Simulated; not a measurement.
**CH2NOP: an energy map over two coordinates**

A grid of calculations on CH2NOP, SMILES O=C=NP, to see where the energy is lowest and how it rises around there.

The runs use an electronic-structure code; RKS r2SCAN-D4/def2-TZVP.

## (1) Starting geometry

SMILES `O=C=NP`, 6 atoms, charge 0, spin multiplicity 1.

Atoms are counted from 1 here; the program's logs count them from 0.

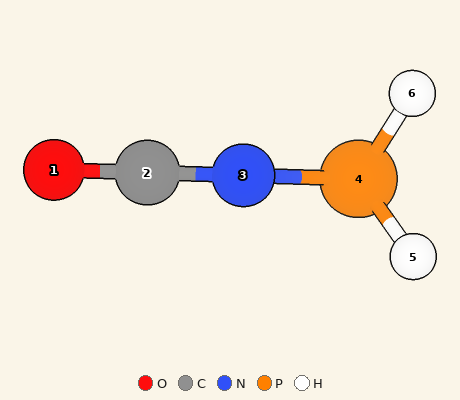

As it starts; oxygen red, carbon grey, nitrogen blue, phosphorus orange, hydrogen white; atoms are numbered from 1 in the order of the file.

Geometry (Å):

```mol
CH2NOP
  3D, bonds by distance, orders not assigned

  6  5  0  0  0  0  0  0  0  0999 V2000
    1.2841   -2.0862    1.2899 O   0  0
    0.7706   -1.1866    0.7177 C   0  0
    0.3424   -0.2244    0.1112 N   0  0
   -1.0667    0.5951   -0.4485 P   0  0
   -0.5677    0.9288   -1.7637 H   0  0
   -0.7206    1.9092    0.0473 H   0  0
  1  2  8  0
  2  3  8  0
  3  4  8  0
  4  5  8  0
  4  6  8  0
M  END
```

This geometry comes from a loose relaxation at PBE in a small basis, which is not shown.

## (2) Relaxing the molecule

Contents of input.yaml:

```yaml
crystal:
  periodic: [false, false, false]
  atoms:
    - { symbol: O, position_ang: [1.284066, -2.08621, 1.28993] }
    - { symbol: C, position_ang: [0.770565, -1.186625, 0.717734] }
    - { symbol: "N", position_ang: [0.342388, -0.224368, 0.11119] }
    - { symbol: P, position_ang: [-1.06674, 0.595133, -0.448525] }
    - { symbol: H, position_ang: [-0.56772, 0.928796, -1.763684] }
    - { symbol: H, position_ang: [-0.720559, 1.909174, 0.047253] }
basis:
  gaussian: { orbitals: def2-TZVP }
hamiltonian:
  xc: r2scan
  dispersion: d4
output:
  forces: true
relax:
  f_tol: 0.003
  max_steps: 120
```

Run with:

```sh
$ dft run input.yaml --threads 1 --pin off --max-ram 2560MiB --backend cpu --events-out ev --progress --plain --runs-dir out
```

Standard output (excerpt; [...] marks lines left out):

```text
Warning: RAYON_NUM_THREADS=1 ignored (pool sized by the plan → 1); use --threads N
[...]
Functional definition: r2SCAN
[...]
844 factors; their error is unknown
[...]
mean field -13894.31852738 eV, -510.6067879739 hartree, gradient 1.5e-5 eV, S^2 0.000000; 0 other end points of the search recorded, 0 dependent functions left out
[...]
reference -13894.31853653 eV, -510.6067883101 hartree; 19, 19 occupied and 123, 123 virtual orbitals, 844 factors
relax step   1: F+E_penalty+E_count = -13894.34419286 eV  Δ(F+E_penalty+E_count) = +0.000e0 eV  max|allowed force component| = 9.675e-1 eV/Å  Δτ_max = 0.0000 Å  (28 SCF iters, accepted)
[...]
relax step   7: F+E_penalty+E_count = -13894.38487752 eV  Δ(F+E_penalty+E_count) = -3.654e-4 eV  max|allowed force component| = 1.204e-2 eV/Å  Δτ_max = 0.0195 Å  (30 SCF iters, accepted)
[...]
relax step   8: F+E_penalty+E_count = -13894.38489161 eV  Δ(F+E_penalty+E_count) = -1.409e-5 eV  max|allowed force component| = 2.858e-3 eV/Å  Δτ_max = 0.0051 Å  (32 SCF iters, accepted)
844 factors; their error is unknown
mean field -13894.35902287 eV, -510.6082761557 hartree, gradient 4.6e-5 eV, S^2 0.000000; 1 other end points of the search recorded, 0 dependent functions left out
[...]
reference -13894.35903195 eV, -510.6082764894 hartree; 19, 19 occupied and 123, 123 virtual orbitals, 844 factors
Total energy: -13894.38490069 eV, -510.6092271481 hartree
Atom 0 at     1.223483    -2.080820     1.263035 Å, force    -0.000901     0.000515    -0.000803 eV/Å
Atom 1 at     0.765175    -1.162019     0.703658 Å, force     0.002314    -0.002858     0.001900 eV/Å
Atom 2 at     0.400664    -0.177146     0.114633 Å, force    -0.000043     0.001354    -0.000270 eV/Å
Atom 3 at    -1.033614     0.574522    -0.429414 Å, force    -0.000650     0.001497    -0.000820 eV/Å
Atom 4 at    -0.577867     0.897086    -1.738018 Å, force    -0.000299    -0.000322     0.000327 eV/Å
Atom 5 at    -0.735841     1.884278     0.040004 Å, force    -0.000420    -0.000186    -0.000334 eV/Å
Dipole moment:    -0.188559     0.336412    -0.204451 e Å
```

Wall time 29 s (1 thread of Intel Xeon 6975P-C (Granite Rapids), shared host); peak memory 0.24 GiB.

Energy and force along the way: (the energy doesn't fall at every step)

```tsv
step	energy from step 1 (eV)	largest force component (eV/Å)
1	0.0000	0.9675
2	-0.0341	0.3546
3	-0.0380	0.1501
4	-0.0391	0.1747
5	-0.0345	0.7706
6	-0.0403	0.0225
7	-0.0407	0.0120
8	-0.0407	0.0029
```

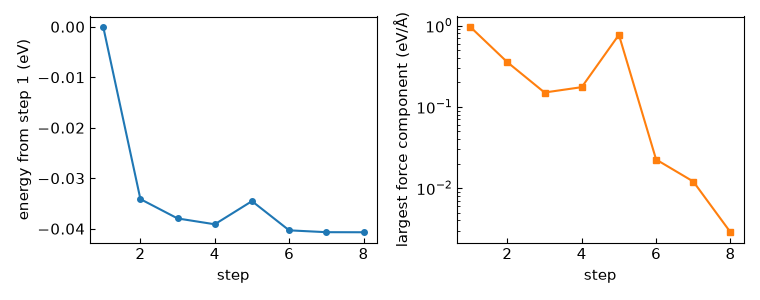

Energy and force, step by step.

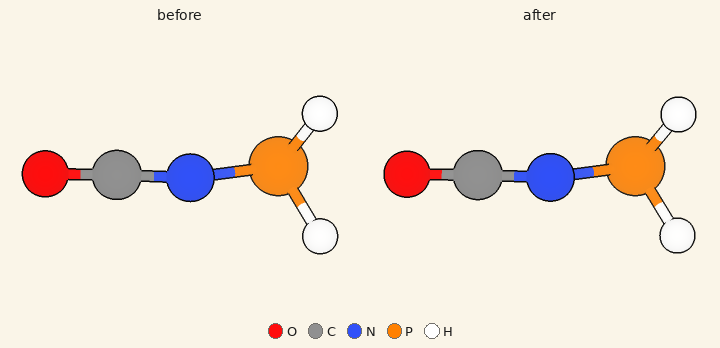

Before and after, at one scale.

Bonds that changed most:

```tsv
bond	before (Å)	after (Å)	change (Å)
P4–H6	1.446	1.423	-0.024
P4–H5	1.446	1.423	-0.023
N3–P4	1.724	1.708	-0.015
O1–C2	1.183	1.169	-0.014
C2–N3	1.215	1.204	-0.011
```

## (3) Setting up the map

The axes are (1) umbrella angle at P4 (between each of its bonds and their common axis; 90 is planar): 11 values from 46.6 to 133.4 °; (2) change of the bonds P4–N3, P4–H5, P4–H6, all alike: 11 values from −0.167 to 0.258 Å.

Nothing else is relaxed (all other coordinates rigid). Energies count from the relaxed molecule at the same level. Points are written as (first, second).

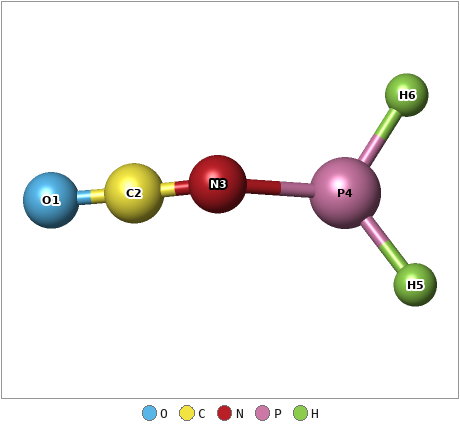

The geometry at (98.7°, 0.216 Å).

Below, 3 of the grid's runs; all are launched alike.

## (4) Point (124.7°, 0.003 Å)

Contents of input.yaml:

```yaml
crystal:
  periodic: [false, false, false]
  atoms:
    - { symbol: O, position_ang: [1.402662, -1.956832, 1.210142] }
    - { symbol: C, position_ang: [0.883452, -1.06504, 0.660349] }
    - { symbol: "N", position_ang: [0.453745, -0.102712, 0.078051] }
    - { symbol: P, position_ang: [-1.033614, 0.574522, -0.429414] }
    - { symbol: H, position_ang: [-0.507547, 0.925915, -1.707115] }
    - { symbol: H, position_ang: [-0.660026, 1.878803, 0.009118] }
basis:
  gaussian: { orbitals: def2-TZVP }
hamiltonian:
  xc: r2scan
  dispersion: d4
output:
  forces: true
```

Run with:

```sh
$ dft run input.yaml --threads 1 --pin off --max-ram 2560MiB --backend cpu --events-out ev --progress --plain --runs-dir out
```

Standard output (excerpt; [...] marks lines left out):

```text
Warning: RAYON_NUM_THREADS=1 ignored (pool sized by the plan → 1); use --threads N
[...]
[... 1 set-up line as earlier in the session ...]
[...]
844 factors; their error is unknown
[...]
mean field -13894.30605346 eV, -510.6063295658 hartree, gradient 1.1e-5 eV, S^2 0.000000; 0 other end points of the search recorded, 0 dependent functions left out
[...]
reference -13894.30606248 eV, -510.6063298972 hartree; 19, 19 occupied and 123, 123 virtual orbitals, 844 factors
Total energy: -13894.33199658 eV, -510.6072829577 hartree
Atom 0 at     1.402662    -1.956832     1.210142 Å, force     0.042094    -0.041885     0.027089 eV/Å
Atom 1 at     0.883452    -1.065040     0.660349 Å, force    -0.040273    -0.007167     0.000066 eV/Å
Atom 2 at     0.453745    -0.102712     0.078051 Å, force     0.032814    -0.385594     0.217666 eV/Å
Atom 3 at    -1.033614     0.574522    -0.429414 Å, force     0.725282     0.440085    -0.180097 eV/Å
Atom 4 at    -0.507547     0.925915    -1.707115 Å, force    -0.368033    -0.077829    -0.167426 eV/Å
Atom 5 at    -0.660026     1.878803     0.009118 Å, force    -0.391884     0.072389     0.102702 eV/Å
Dipole moment:    -0.236970     0.321563    -0.200563 e Å
```

It took 4.3 s on 1 thread of Intel Xeon 6975P-C (Granite Rapids), shared host; peak memory 0.17 GiB.

On the map this point reads 5 kJ/mol.

## (5) Grid point (98.7°, 0.216 Å)

Contents of input.yaml:

```yaml
crystal:
  periodic: [false, false, false]
  atoms:
    - { symbol: O, position_ang: [-0.038323, -2.83516, 1.569616] }
    - { symbol: C, position_ang: [-0.047523, -1.816944, 0.9949] }
    - { symbol: "N", position_ang: [0.05758, -0.768496, 0.412233] }
    - { symbol: P, position_ang: [-1.033614, 0.574522, -0.429414] }
    - { symbol: H, position_ang: [-1.08985, 0.696147, -2.06267] }
    - { symbol: H, position_ang: [-1.300622, 2.012963, 0.309099] }
basis:
  gaussian: { orbitals: def2-TZVP }
hamiltonian:
  xc: r2scan
  dispersion: d4
output:
  forces: true
```

Run with:

```sh
$ dft run input.yaml --threads 1 --pin off --max-ram 2560MiB --backend cpu --events-out ev --progress --plain --runs-dir out
```

Standard output (excerpt; [...] marks lines left out):

```text
Warning: RAYON_NUM_THREADS=1 ignored (pool sized by the plan → 1); use --threads N
[...]
[... 1 set-up line as earlier in the session ...]
[...]
844 factors; their error is unknown
[...]
mean field -13891.16420549 eV, -510.4908687826 hartree, gradient 7.8e-6 eV, S^2 0.000000; 1 other end points of the search recorded, 0 dependent functions left out
[...]
reference -13891.16421491 eV, -510.4908691286 hartree; 19, 19 occupied and 123, 123 virtual orbitals, 844 factors
Total energy: -13891.18901391 eV, -510.4917804750 hartree
Atom 0 at    -0.038323    -2.835160     1.569616 Å, force     0.059106    -0.204159     0.118231 eV/Å
Atom 1 at    -0.047523    -1.816944     0.994900 Å, force    -0.513963     0.491099    -0.312343 eV/Å
Atom 2 at     0.057580    -0.768496     0.412233 Å, force    -0.500933     3.285480    -1.879006 eV/Å
Atom 3 at    -1.033614     0.574522    -0.429414 Å, force    -2.307708    -1.228656     0.481129 eV/Å
Atom 4 at    -1.089850     0.696147    -2.062670 Å, force     1.443603     0.008423     2.924973 eV/Å
Atom 5 at    -1.300622     2.012963     0.309099 Å, force     1.819896    -2.352186    -1.332985 eV/Å
Dipole moment:    -0.143230     0.573596    -0.332317 e Å
```

It took 4.8 s on 1 thread of Intel Xeon 6975P-C (Granite Rapids), shared host; peak memory 0.16 GiB.

On the map this point reads 308 kJ/mol.

## (6) Grid point (81.3°, 0.003 Å)

Contents of input.yaml:

```yaml
crystal:
  periodic: [false, false, false]
  atoms:
    - { symbol: O, position_ang: [-1.325036, -2.808942, 1.441036] }
    - { symbol: C, position_ang: [-0.9852, -1.821817, 0.914499] }
    - { symbol: "N", position_ang: [-0.527254, -0.835486, 0.397558] }
    - { symbol: P, position_ang: [-1.033614, 0.574522, -0.429414] }
    - { symbol: H, position_ang: [-1.469164, 0.500668, -1.78499] }
    - { symbol: H, position_ang: [-1.652569, 1.646325, 0.278512] }
basis:
  gaussian: { orbitals: def2-TZVP }
hamiltonian:
  xc: r2scan
  dispersion: d4
output:
  forces: true
```

Run with:

```sh
$ dft run input.yaml --threads 1 --pin off --max-ram 2560MiB --backend cpu --events-out ev --progress --plain --runs-dir out
```

Standard output (excerpt; [...] marks lines left out):

```text
Warning: RAYON_NUM_THREADS=1 ignored (pool sized by the plan → 1); use --threads N
[...]
[... 1 set-up line as earlier in the session ...]
[...]
844 factors; their error is unknown
[...]
mean field -13892.73576183 eV, -510.5486224129 hartree, gradient 6.7e-5 eV, S^2 0.000000; 0 other end points of the search recorded, 0 dependent functions left out
[...]
reference -13892.73577084 eV, -510.5486227438 hartree; 19, 19 occupied and 123, 123 virtual orbitals, 844 factors
Total energy: -13892.76149809 eV, -510.5495682028 hartree
Atom 0 at    -1.325036    -2.808942     1.441036 Å, force     0.328404     0.304957    -0.140641 eV/Å
Atom 1 at    -0.985200    -1.821817     0.914499 Å, force    -0.774976    -0.986200     0.485140 eV/Å
Atom 2 at    -0.527254    -0.835486     0.397558 Å, force    -0.916886     1.259713    -0.787511 eV/Å
Atom 3 at    -1.033614     0.574522    -0.429414 Å, force     2.334423     1.417289    -0.577649 eV/Å
Atom 4 at    -1.469164     0.500668    -1.784990 Å, force    -0.522914    -0.759832     0.939013 eV/Å
Atom 5 at    -1.652569     1.646325     0.278512 Å, force    -0.448050    -1.235926     0.081648 eV/Å
Dipole moment:    -0.237114     0.200891    -0.133018 e Å
```

It took 2.8 s on 1 thread of Intel Xeon 6975P-C (Granite Rapids), shared host; peak memory 0.17 GiB.

On the map this point reads 157 kJ/mol.

## (7) Energy over the grid

121 points were computed. Energies in kJ/mol, from the relaxed molecule at the same level:

```csv
"change of the bonds P4–N3, P4–H5, P4–H6, all alike (Å) ↓, umbrella angle at P4 (between each of its bonds and their common axis; 90 is planar) (°) →",46.6,55.3,64.0,72.6,81.3,90.0,98.7,107.4,116.0,124.7,133.4
0.258,197,148,160,225,329,406,349,240,166,142,178
0.216,166,113,125,190,293,361,308,203,129,106,146
0.173,139,81,92,158,257,317,268,167,94,73,118
0.131,118,55,64,129,224,278,232,136,64,46,95
0.088,103,35,41,105,195,242,200,109,39,24,79
0.046,97,22,26,87,172,215,175,88,22,10,71
0.003,101,20,19,77,157,195,157,76,13,5,74
−0.039,118,29,24,78,152,187,151,74,16,12,89
−0.082,151,53,43,93,161,192,158,87,32,35,119
−0.124,203,95,79,124,187,215,183,116,66,75,168
−0.167,278,160,138,177,235,260,229,167,123,138,241
```

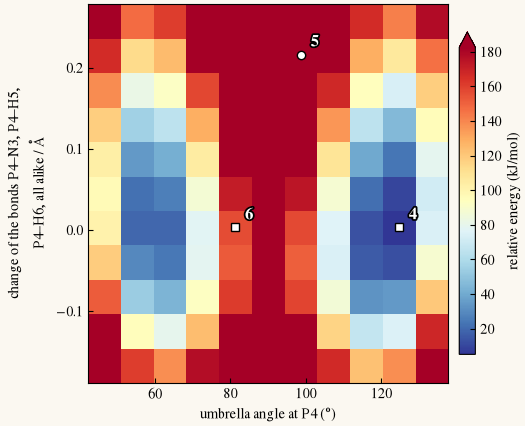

The map; numbers mark the steps of this session that print a point's run. Drawn: one coloured cell a grid point, one colour for all values above the top of the scale.

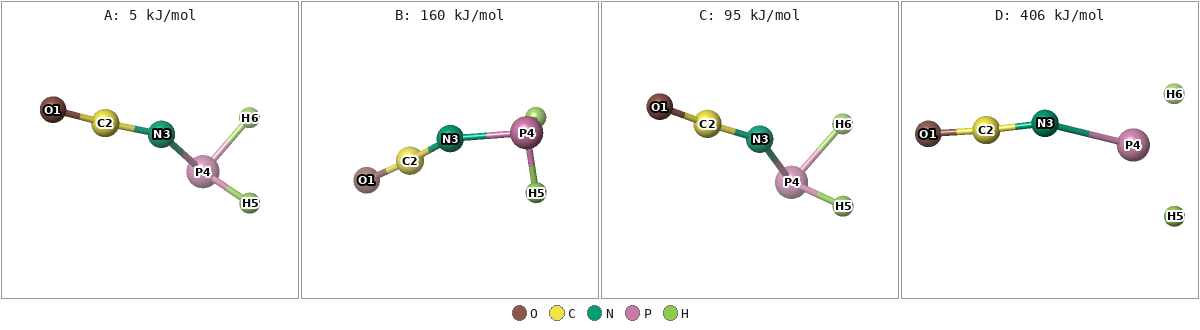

Structures on the grid, at one scale: A at (124.7°, 0.003 Å); B at (55.3°, −0.167 Å); C at (133.4°, 0.131 Å); D at (90.0°, 0.258 Å).

The largest force on an atom (eV/Å) at each point:

| change of the bonds P4–N3, P4–H5, P4–H6, all alike (Å) ↓, umbrella angle at P4 (between each of its bonds and their common axis; 90 is planar) (°) → | 46.6 | 55.3 | 64.0 | 72.6 | 81.3 | 90.0 | 98.7 | 107.4 | 116.0 | 124.7 | 133.4 |
| --- | --- | --- | --- | --- | --- | --- | --- | --- | --- | --- | --- |
| 0.258 | 7.9 | 5.8 | 3.5 | 3.7 | 3.8 | 4.2 | 3.9 | 3.6 | 3.5 | 5.2 | 7.4 |
| 0.216 | 7.5 | 5.4 | 3.3 | 3.5 | 3.8 | 4.1 | 3.8 | 3.5 | 3.3 | 4.9 | 7.1 |
| 0.173 | 6.9 | 4.9 | 3.0 | 3.3 | 3.6 | 3.9 | 3.7 | 3.3 | 3.0 | 4.4 | 6.5 |
| 0.131 | 6.1 | 4.2 | 2.6 | 3.0 | 3.4 | 3.6 | 3.4 | 3.1 | 2.6 | 3.8 | 5.9 |
| 0.088 | 5.2 | 3.3 | 2.1 | 2.6 | 3.0 | 3.2 | 3.0 | 2.7 | 2.1 | 3.1 | 4.9 |
| 0.046 | 3.9 | 2.3 | 1.4 | 2.4 | 2.5 | 2.6 | 2.5 | 2.4 | 1.5 | 2.1 | 3.8 |
| 0.003 | 2.6 | 0.9 | 1.3 | 3.0 | 2.8 | 1.8 | 2.6 | 3.0 | 1.3 | 0.9 | 2.3 |
| −0.039 | 3.9 | 1.8 | 2.6 | 3.9 | 3.2 | 0.9 | 2.9 | 3.7 | 2.4 | 1.5 | 3.4 |
| −0.082 | 5.6 | 3.4 | 4.2 | 5.0 | 3.7 | 1.2 | 3.3 | 4.6 | 3.9 | 3.1 | 5.1 |
| −0.124 | 7.7 | 5.4 | 6.2 | 6.3 | 4.4 | 2.6 | 3.8 | 5.7 | 5.7 | 5.0 | 7.0 |
| −0.167 | 10.2 | 8.5 | 8.6 | 8.0 | 5.3 | 4.3 | 4.6 | 7.3 | 8.0 | 8.0 | 9.5 |

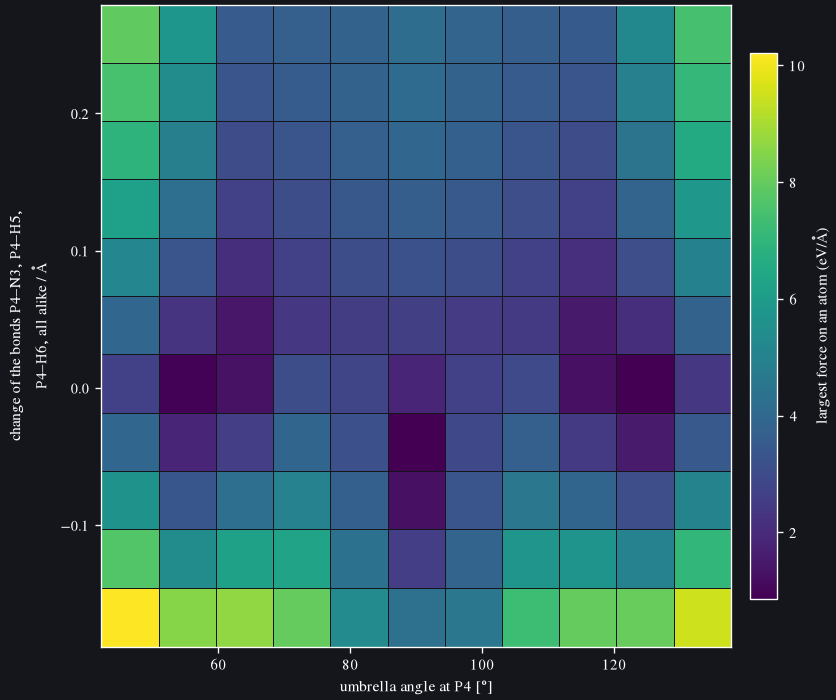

The largest force on an atom over the grid. In the figure: one coloured cell a grid point.

The dipole moment (D) at each point:

```
change of the bonds P4–N3, P4–H5, P4–H6, all alike (Å) ↓, umbrella angle at P4 (between each of its bonds and their common axis; 90 is planar) (°) →  46.6  55.3  64.0  72.6  81.3  90.0  98.7  107.4  116.0  124.7  133.4
                                                                                                                                               0.258  3.49  3.10  2.69  2.41  2.33  2.84  3.47   3.33   3.19   3.21   3.34
                                                                                                                                               0.216  3.30  2.90  2.50  2.26  2.26  2.71  3.26   3.15   3.01   3.04   3.18
                                                                                                                                               0.173  3.10  2.69  2.30  2.11  2.16  2.56  3.04   2.96   2.82   2.85   3.02
                                                                                                                                               0.131  2.89  2.48  2.11  1.97  2.05  2.39  2.83   2.78   2.64   2.68   2.85
                                                                                                                                               0.088  2.68  2.26  1.92  1.83  1.91  2.20  2.61   2.59   2.46   2.49   2.69
                                                                                                                                               0.046  2.47  2.05  1.74  1.70  1.77  2.01  2.40   2.41   2.28   2.32   2.53
                                                                                                                                               0.003  2.26  1.83  1.57  1.57  1.62  1.82  2.19   2.23   2.12   2.15   2.36
                                                                                                                                              −0.039  2.04  1.63  1.41  1.45  1.48  1.62  1.99   2.07   1.96   1.98   2.21
                                                                                                                                              −0.082  1.83  1.42  1.27  1.35  1.33  1.42  1.79   1.90   1.81   1.83   2.06
                                                                                                                                              −0.124  1.62  1.24  1.16  1.27  1.19  1.23  1.61   1.76   1.68   1.68   1.92
                                                                                                                                              −0.167  1.42  1.07  1.09  1.21  1.07  1.04  1.43   1.62   1.56   1.55   1.78
```

## (8) What came out

| quantity | value |
| --- | --- |
| lowest point | (124.7°, 0.003 Å), 5 kJ/mol |
| highest computed point | (90.0°, 0.258 Å), 401 kJ/mol above the lowest |
| largest force on an atom (eV/Å) | 0.9 at (90.0°, −0.039 Å) to 10.2 at (46.6°, −0.167 Å); 0.9 at the lowest point |
| dipole moment (D) | 1.04 at (90.0°, −0.167 Å) to 3.49 at (46.6°, 0.258 Å); 2.15 at the lowest point |
| time for the whole task | 8.1 min on 1 thread, shared host |

The lowest computed point is at (124.7°, 0.003 Å), 5 kJ/mol from the relaxed molecule at the same level. The grid is coarse, so the true minimum lies between grid points and may sit elsewhere than the lowest one. The highest computed point, (90.0°, 0.258 Å), lies 401 kJ/mol above the lowest. Between some neighbouring points the energy changes steeply; a change of electronic state there was not ruled out.
